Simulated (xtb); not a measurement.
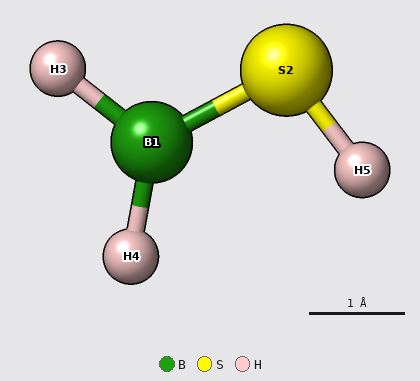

Figure 1. The input geometry (ball-and-stick view, seen at a tilt; atoms are numbered from 1 in the order of the input). Bond lengths as drawn: B–H 1.24 to 1.27 Å, B–S 1.64 Å and H–S 1.33 Å.

# Run report: BH₃S, geometry relaxation (part 1 of 2)

- system: BH₃S, SMILES BS
- method: GFN-FF (xtb 6.7.1)

## What the program printed
```
* xtb version 6.7.1
   ID    Z sym.   atoms
    1    5 b      1
    2   16 s      2
    3    1 h      3-5

           -------------------------------------------------
          |                Calculation Setup                |
           -------------------------------------------------

          program call               : xtb --wbo --molden --gff --chrg 0 --opt vtight -P 1 -- struc.tmol
          coordinate file            : struc.tmol
          omp threads                :                     1

          ==================== Thresholds ====================
          CN  :   150.00000
          rep :   500.00000
          disp:  2500.00000
          HB1 :   250.00000
          HB2 :   450.00000

          Pauling EN used:
          Z : 1  EN :  2.20
          Z : 5  EN :  2.04
          Z :16  EN :  2.58
          electric field strengths (au): 0.000

           -------------------------------------------------
          |           Force Field Initialization            |
           -------------------------------------------------

          distances ...
          ----------------------------------------
          generating topology and atomic info file ...
          pair mat ...
          computing topology distances matrix with Floyd-Warshall algo ...
          making topology EEQ charges ...
          #fragments for EEQ constrain: 1
          ----------------------------------------
          generating topology and atomic info file ...
          pair mat ...
          computing topology distances matrix with Floyd-Warshall algo ...
          making topology EEQ charges ...
          #fragments for EEQ constrain: 1
          rings ...
          # BATM   4
          # H in HB   3

  atom   neighbors  erfCN metchar sp-hybrid imet pi  qest     coordinates
    1  b       3    2.67   0.08         2    0    1  -0.025   -0.682711   -0.697233    0.183613
    2  s       2    1.92   0.00         3    0    1  -0.126    0.150131    2.254114   -0.227177
    3  h       1    0.90   0.04         0    0    0   0.042   -3.027555   -1.010678    0.543325
    4  h       1    0.92   0.03         0    0    0   0.042    0.639139   -2.626404    0.106199
    5  h       1    0.98   0.00         0    0    0   0.067    2.638653    1.968322   -0.428439

          #atoms :   5
          #bonds :   4
          #angl  :   4
          #tors  :   3
          #nmol  :   1
          #optfrag :   1
           -------------------------------------------------
          |                   G F N - F F                   |
          |          A general generic force-field          |
          |                  Version 1.0.3                  |
           -------------------------------------------------
          Number of HB bonds (bound hydrogen)     0
          Number of HB bonds (unbound hydrogen)   0
          Number of XB bonds                      0

 E+G (total)                   0 d,  0 h,  0 min,  0.000 sec
 distance/D3 list               ...        0 min,  0.000 sec (  1.560%)
 non bonded repulsion           ...        0 min,  0.000 sec (  4.852%)
 dCN                            ...        0 min,  0.000 sec (  2.906%)
 EEQ energy and q               ...        0 min,  0.000 sec ( 18.075%)
 D3                             ...        0 min,  0.000 sec (  8.839%)
 EEQ gradient                   ...        0 min,  0.000 sec (  3.384%)
 bonds                          ...        0 min,  0.000 sec ( 11.114%)
 bend and torsion               ...        0 min,  0.000 sec ( 12.093%)
 bonded ATM                     ...        0 min,  0.000 sec (  3.343%)
 HB/XB (incl list setup)        ...        0 min,  0.000 sec ( 20.102%)

         :::::::::::::::::::::::::::::::::::::::::::::::::::::
         ::                     SUMMARY                     ::
         :::::::::::::::::::::::::::::::::::::::::::::::::::::
         :: total energy              -0.447951854748 Eh    ::
         :: gradient norm              0.095774781229 Eh/a0 ::
         ::.................................................::
         :: bond energy               -0.461204025430 Eh    ::
         :: angle energy               0.002242191782 Eh    ::
         :: torsion energy             0.000024646269 Eh    ::
         :: repulsion energy           0.017212750771 Eh    ::
         :: electrostat energy        -0.005000715531 Eh    ::
         :: dispersion energy         -0.001225461526 Eh    ::
         :: HB energy                  0.000000000000 Eh    ::
         :: XB energy                  0.000000000000 Eh    ::
         :: bonded atm energy         -0.000001241083 Eh    ::
         :: external energy            0.000000000000 Eh    ::
         :: add. restraining           0.000000000000 Eh    ::
         :: total charge              -0.000000000000 e     ::
         :::::::::::::::::::::::::::::::::::::::::::::::::::::

      -----------------------------------------------------------
     |                   =====================                   |
     |                        A N C O P T                        |
     |                   =====================                   |
     |               Approximate Normal Coordinate               |
     |                Rational Function Optimizer                |
      -----------------------------------------------------------

          ...................................................
          :                      SETUP                      :
          :.................................................:
          :   optimization level         verytight          :
          :   max. optcycles                   200          :
          :   ANC micro-cycles                  20          :
          :   degrees of freedom                 9          :
          :.................................................:
          :   RF solver                   davidson          :
          :   write xtbopt.log                true          :
          :   linear?                        false          :
          :   energy convergence         0.1000000E-06 Eh   :
          :   grad. convergence          0.2000000E-03 Eh/α :
          :   maximum RF displ.          1.0000000          :
          :   Hlow (freq-cutoff)         0.1000000E-01      :
          :   Hmax (freq-cutoff)         5.0000000          :
          :   S6 in model hess.         20.0000000          :
          ...................................................

generating ANC from exact Hessian ...
Using GFN-FF Lindh-Hessian
 Shifting diagonal of input Hessian by    7.4470230069676509E-003
 Lowest  eigenvalues of input Hessian
    0.000000    0.000000    0.000000    0.000000    0.000000    0.000000
    0.010000    0.012335    0.091345    0.135625    0.205584    0.405034
    0.805447    1.096019    1.816155
 Highest eigenvalues
    0.135625    0.205584    0.405034    0.805447    1.096019    1.816155

........................................................................
.............................. CYCLE    1 ..............................
........................................................................
     iter. time                 ...        0 min,  0.000 sec
 * total energy  :    -0.4479519 Eh     change        0.0000000E+00 Eh
   gradient norm :     0.0957748 Eh/α   predicted     0.0000000E+00 (   0.00%)
   displ. norm   :     0.1345616 α      lambda       -0.8927118E-02
   maximum displ.:     0.0768559 α      in ANC's #6, #5, #4, ...

........................................................................
.............................. CYCLE    2 ..............................
........................................................................
     iter. time                 ...        0 min,  0.000 sec
 * total energy  :    -0.4544835 Eh     change       -0.6531609E-02 Eh
   gradient norm :     0.0554653 Eh/α   predicted    -0.4544378E-02 ( -30.42%)
   displ. norm   :     0.1320221 α      lambda       -0.4493057E-02
   maximum displ.:     0.0677316 α      in ANC's #4, #1, #9, ...

........................................................................
.............................. CYCLE    3 ..............................
........................................................................
     iter. time                 ...        0 min,  0.000 sec
 * total energy  :    -0.4570904 Eh     change       -0.2606916E-02 Eh
   gradient norm :     0.0212414 Eh/α   predicted    -0.2285686E-02 ( -12.32%)
   displ. norm   :     0.1002187 α      lambda       -0.7977867E-03
   maximum displ.:     0.0828604 α      in ANC's #1, #4, #9, ...

........................................................................
.............................. CYCLE    4 ..............................
........................................................................
     iter. time                 ...        0 min,  0.000 sec
 * total energy  :    -0.4577031 Eh     change       -0.6127364E-03 Eh
   gradient norm :     0.0116208 Eh/α   predicted    -0.4028991E-03 ( -34.25%)
   displ. norm   :     0.1284225 α      lambda       -0.6164595E-03
   maximum displ.:     0.0937431 α      in ANC's #1, #2, #4, ...

........................................................................
.............................. CYCLE    5 ..............................
........................................................................
     iter. time                 ...        0 min,  0.000 sec
 * total energy  :    -0.4579627 Eh     change       -0.2596189E-03 Eh
   gradient norm :     0.0038044 Eh/α   predicted    -0.3133133E-03 (  20.68%)
   displ. norm   :     0.0932709 α      lambda       -0.1454086E-03
   maximum displ.:     0.0766330 α      in ANC's #1, #2, #3, ...

........................................................................
.............................. CYCLE    6 ..............................
........................................................................
     iter. time                 ...        0 min,  0.000 sec
 * total energy  :    -0.4580486 Eh     change       -0.8583813E-04 Eh
   gradient norm :     0.0025770 Eh/α   predicted    -0.7333748E-04 ( -14.56%)
   displ. norm   :     0.0560016 α      lambda       -0.4603095E-04
   maximum displ.:     0.0377589 α      in ANC's #1, #2, #3, ...

........................................................................
.............................. CYCLE    7 ..............................
........................................................................
     iter. time                 ...        0 min,  0.000 sec
 * total energy  :    -0.4580827 Eh     change       -0.3411497E-04 Eh
   gradient norm :     0.0018035 Eh/α   predicted    -0.2308920E-04 ( -32.32%)
   displ. norm   :     0.0876268 α      lambda       -0.2798857E-04
   maximum displ.:     0.0583448 α      in ANC's #2, #1, #3, ...

........................................................................
.............................. CYCLE    8 ..............................
........................................................................
     iter. time                 ...        0 min,  0.000 sec
 * total energy  :    -0.4580922 Eh     change       -0.9464313E-05 Eh
   gradient norm :     0.0019481 Eh/α   predicted    -0.1404098E-04 (  48.36%)
   displ. norm   :     0.0337534 α      lambda       -0.1218748E-04
   maximum displ.:     0.0248035 α      in ANC's #2, #1, #6, ...

........................................................................
.............................. CYCLE    9 ..............................
........................................................................
     iter. time                 ...        0 min,  0.000 sec
 * total energy  :    -0.4581013 Eh     change       -0.9163661E-05 Eh
   gradient norm :     0.0008017 Eh/α   predicted    -0.6095695E-05 ( -33.48%)
   displ. norm   :     0.0089687 α      lambda       -0.2139430E-05
   maximum displ.:     0.0070700 α      in ANC's #3, #1, #2, ...
```

Time and hardware: the xtb run behind this (5 atoms in its input) took 0.01 s on one thread of Arm Neoverse V2. Command: `xtb --wbo --molden --gff --chrg 0 --opt vtight -P 1 -- struc.tmol > struc.out 2> xtb.err`. The host was shared, so the time is rough.
